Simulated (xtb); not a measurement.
# doublet BSiH4OF+: levels of theory compared

We compute a comparison of 3 runs (GFN2-xTB, GFN0-xTB, GFN1-xTB) of doublet BSiH4OF+. 

Program for the calculation: xtb 6.7.1.

17 further runs of the same task are left out: 17 set aside as unsound or not needed.

### 1 The molecule

BSiH4OF+: 8 atoms, total charge +1, spin state doublet. SMILES of the parent species: `FBO[SiH3]`. The coordinates come from a PBE0-D4/def2-TZVP relaxation. This is one conformer, not always the lowest. That shape belongs to the parent species and isn't relaxed for this state.

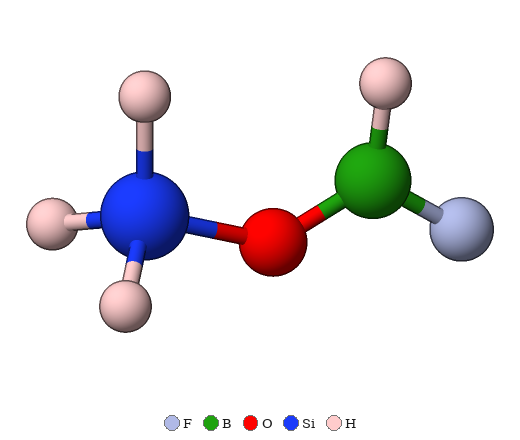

Viewed from a chosen angle; fluorine light blue, boron green, oxygen red, silicon blue, hydrogen pink.

### 2 Energy and forces at GFN2-xTB (run 1)

in.coord reads:

```
$coord angs
    -1.5994000    -1.6992000     1.4261000  F
    -0.6854000    -0.7876000     1.1330000  B
    -0.4875000    -0.4771000    -0.1576000  O
     0.5210000     0.5728000    -0.9454000  Si
    -0.0753000    -0.2785000     2.0298000  H
    -0.3171000     1.5310000    -1.7024000  H
     1.3707000     1.2957000     0.0346000  H
     1.3650000    -0.2143000    -1.8737000  H
$end
```

Command:

```console
$ xtb in.coord --json --chrg 1 --uhf 1 --grad > run.log
```

The program printed:

```text
* xtb version 6.7.1
[...]
          :  # basis functions                  26          :
[...]
          :  # electrons                        23          :
[...]
          :  Hamiltonian                  GFN2-xTB          :
[...]
          :  net charge                          1          :
          :  unpaired electrons                  1          :
[...]
   *** convergence criteria satisfied after 22 iterations ***
[...]
         ::                     SUMMARY                     ::
         :::::::::::::::::::::::::::::::::::::::::::::::::::::
         :: total energy             -13.413292756660 Eh    ::
         :: gradient norm              0.052694226200 Eh/a0 ::
         :: HOMO-LUMO gap              5.693888224526 eV    ::
         ::.................................................::
         :: SCC energy               -13.486909644310 Eh    ::
         :: -> isotropic ES            0.163441550315 Eh    ::
         :: -> anisotropic ES         -0.006828506973 Eh    ::
         :: -> anisotropic XC         -0.000840966262 Eh    ::
         :: -> dispersion             -0.002498490258 Eh    ::
         :: repulsion energy           0.073616887650 Eh    ::
         :: add. restraining           0.000000000000 Eh    ::
         :: total charge               1.000000000000 e     ::
         :::::::::::::::::::::::::::::::::::::::::::::::::::::
[...]
        12        1.3454           -0.6511537             -17.7188 (HOMO)
        13                         -0.4419072             -12.0249 (LUMO)
[...]
     #   Z          covCN         q      C6AA      α(0)
     1   9 F        0.722    -0.133    10.573     3.840
     2   5 B        2.498     0.469    16.549     7.115
     3   8 O        1.557    -0.286    18.831     5.855
     4  14 Si       3.567     0.569    96.979    18.947
     5   1 H        0.928     0.067     2.116     2.275
     6   1 H        0.913     0.111     1.692     2.034
     7   1 H        0.912     0.093     1.854     2.130
     8   1 H        0.913     0.111     1.686     2.031
[...]
molecular dipole:
                 x           y           z       tot (Debye)
 q only:        1.070       1.070      -0.772
   full:        0.965       0.960      -0.704       3.895
molecular quadrupole (traceless):
[...]
          | TOTAL ENERGY              -13.413292756660 Eh   |
          | GRADIENT NORM               0.052694226200 Eh/α |
          | HOMO-LUMO GAP               5.693888224526 eV   |
           -------------------------------------------------
[...]
```

Standard error:

```text
normal termination of xtb
```

Wall time 0.051 s (1 thread of Intel Xeon 6975P-C (Granite Rapids), shared host).

### 3 Energy and forces at GFN0-xTB (run 2)

struc.xyz reads:

```xyz
8
start
F     -1.59940000    -1.69920000     1.42610000
B     -0.68540000    -0.78760000     1.13300000
O     -0.48750000    -0.47710000    -0.15760000
Si     0.52100000     0.57280000    -0.94540000
H     -0.07530000    -0.27850000     2.02980000
H     -0.31710000     1.53100000    -1.70240000
H      1.37070000     1.29570000     0.03460000
H      1.36500000    -0.21430000    -1.87370000
```

Command:

```console
$ xtb struc.xyz --chrg 1 --uhf 1 --grad --json --gfn 0 --parallel 1 > xtb.out 2> xtb.err
```

The program printed:

```text
* xtb version 6.7.1
[...]
          :  # basis functions                  30          :
[...]
          :  # electrons                        23          :
[...]
 Zeroth order Hamiltonian       ...        0 min,  0.000 sec ( 12.672%)
[...]
         ::                     SUMMARY                     ::
         :::::::::::::::::::::::::::::::::::::::::::::::::::::
         :: total energy             -10.827671215131 Eh    ::
         :: gradient norm              0.045693998750 Eh/a0 ::
         :: HOMO-LUMO gap              5.703245451908 eV    ::
         ::.................................................::
         :: H0 energy                -12.238412117952 Eh    ::
         :: repulsion energy           0.095409033440 Eh    ::
         :: electrostat energy         1.334038972662 Eh    ::
         :: -> Gsolv                   0.000000000000 Eh    ::
         ::    -> Gsasa                0.000000000000 Eh    ::
         ::    -> Gshift               0.000000000000 Eh    ::
         :: dispersion energy         -0.001170495587 Eh    ::
         :: short-range corr.         -0.017536607694 Eh    ::
         :: add. restraining           0.000000000000 Eh    ::
         :: total charge               1.000000000000 e     ::
         :::::::::::::::::::::::::::::::::::::::::::::::::::::
[...]
        12        1.0255           -0.4329869             -11.7822 (HOMO)
        13                         -0.2233965              -6.0789 (LUMO)
[...]
     #   Z          covCN         q      C6AA      α(0)
     1   9 F        0.722    -0.088    10.202     3.680
     2   5 B        2.498     0.214    32.785     9.646
     3   8 O        1.557    -0.252    18.117     5.754
     4  14 Si       3.567     0.572   136.133    21.665
     5   1 H        0.928     0.242     0.908     1.490
     6   1 H        0.913     0.115     1.657     2.013
     7   1 H        0.912     0.082     1.965     2.193
     8   1 H        0.913     0.115     1.656     2.013
[...]
          | TOTAL ENERGY              -10.827671215131 Eh   |
          | GRADIENT NORM               0.045693998750 Eh/α |
          | HOMO-LUMO GAP               5.703245451908 eV   |
           -------------------------------------------------
[...]
```

Standard error:

```text
normal termination of xtb
```

It took 0.033 s on 1 thread of Intel Xeon 6975P-C (Granite Rapids), shared host.

### 4 Energy and forces at GFN1-xTB (run 3)

mol.xyz reads:

```xyz
8
BFH4OSi
F     -1.59940    -1.69920     1.42610
B     -0.68540    -0.78760     1.13300
O     -0.48750    -0.47710    -0.15760
Si     0.52100     0.57280    -0.94540
H     -0.07530    -0.27850     2.02980
H     -0.31710     1.53100    -1.70240
H      1.37070     1.29570     0.03460
H      1.36500    -0.21430    -1.87370
```

Command:

```console
$ xtb mol.xyz --gfn1 --grad --chrg 1 --uhf 1 --json > out.txt 2> xtb.err
```

The program printed:

```text
* xtb version 6.7.1
[...]
[WARNING] Please study the warnings concerning your input carefully
-1- prog_main_parseArguments: The use of '--gfn1' is discouraged, please use '--gfn 1' next time
########################################################################
[...]
          :  # basis functions                  30          :
[...]
          :  # electrons                        23          :
[...]
          :  Hamiltonian                  GFN1-xTB          :
[...]
          :  net charge                          1          :
          :  unpaired electrons                  1          :
[...]
   *** convergence criteria satisfied after 20 iterations ***
[...]
         ::                     SUMMARY                     ::
         :::::::::::::::::::::::::::::::::::::::::::::::::::::
         :: total energy             -14.843150623130 Eh    ::
         :: gradient norm              0.061682068351 Eh/a0 ::
         :: HOMO-LUMO gap              6.683827328135 eV    ::
         ::.................................................::
         :: SCC energy               -14.929464322637 Eh    ::
         :: -> electrostatic           0.136694027641 Eh    ::
         :: repulsion energy           0.088165929668 Eh    ::
         :: dispersion energy         -0.001852230162 Eh    ::
         :: halogen bond corr.         0.000000000000 Eh    ::
         :: add. restraining           0.000000000000 Eh    ::
         :: total charge               1.000000000000 e     ::
         :::::::::::::::::::::::::::::::::::::::::::::::::::::
[...]
        12        1.4839           -0.6786349             -18.4666 (HOMO)
        13                         -0.4330088             -11.7828 (LUMO)
[...]
     #   Z sym  total        # sym  WBO       # sym  WBO       # sym  WBO
 ---------------------------------------------------------------------------
     1   9 F    1.207 --     2 B    1.104
     2   5 B    3.035 --     1 F    1.104     3 O    1.050     5 H    0.788
     3   8 O    2.471 --     4 Si   1.337     2 B    1.050
     4  14 Si   3.686 --     3 O    1.337     7 H    0.773     6 H    0.726
                             8 H    0.726
     5   1 H    0.862 --     2 B    0.788
     6   1 H    0.777 --     4 Si   0.726
     7   1 H    0.856 --     4 Si   0.773
     8   1 H    0.780 --     4 Si   0.726
 ---------------------------------------------------------------------------
[...]
          | TOTAL ENERGY              -14.843150623130 Eh   |
          | GRADIENT NORM               0.061682068351 Eh/α |
          | HOMO-LUMO GAP               6.683827328135 eV   |
           -------------------------------------------------
[...]
```

Standard error:

```text
normal termination of xtb
```

Wall time 0.03 s (1 thread of Intel Xeon 6975P-C (Granite Rapids), shared host).

### 5 All runs side by side

```csv
run,level,energy (Eh),HOMO energy (eV),LUMO energy (eV),dispersion energy (kJ/mol),wall time
1,GFN2-xTB,-13.413293,-17.72,-12.02,-6.56,0.051 s
2,GFN0-xTB,-10.827671,-11.78,-6.08,-3.07,0.033 s
3,GFN1-xTB,-14.843151,-18.47,-11.78,-4.86,0.03 s
```

### 6 Summary of results

```
                          quantity         value
               run 3: total energy  -14.84315 Eh
run 3: HOMO energy (partly filled)     -18.47 eV
                run 3: LUMO energy     -11.78 eV
          run 3: dispersion energy  -4.86 kJ/mol
   run 3: largest force on an atom    2.399 eV/Å
```

What this shows: Force-field and semi-empirical energies have zeros of their own, so their totals don't compare. All runs together took 0.11 s, the longest 0.051 s.
